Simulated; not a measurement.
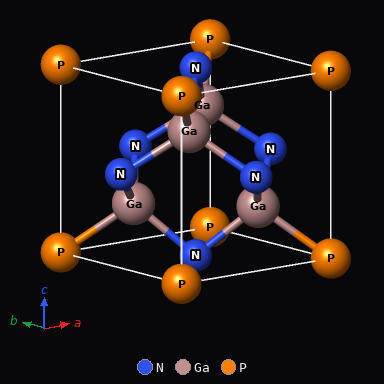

Shown here is a ball-and-stick view of the crystal, taken from a general direction. The conventional unit cell is drawn as a box.

Ga4PN3, space group P-43m (No. 215), a = 4.75 Å, b = 4.75 Å, c = 4.75 Å, α = 90.00°, β = 90.00°, γ = 90.00°.

Setup: unnamed code, difference of finished runs, DFT, r2SCAN, plane waves, PAW; plane-wave cutoff 500 eV.

Question: Is the electronic structure metallic or gapped?

Answer: A semiconductor at this level, with a gap of 0.13 eV.

Provenance: a structure type filled with these elements by a generator (whether the compound takes this form wasn't checked). Earlier steps of the study may have refined or changed the cell and positions. A calculation with the program used it as input.
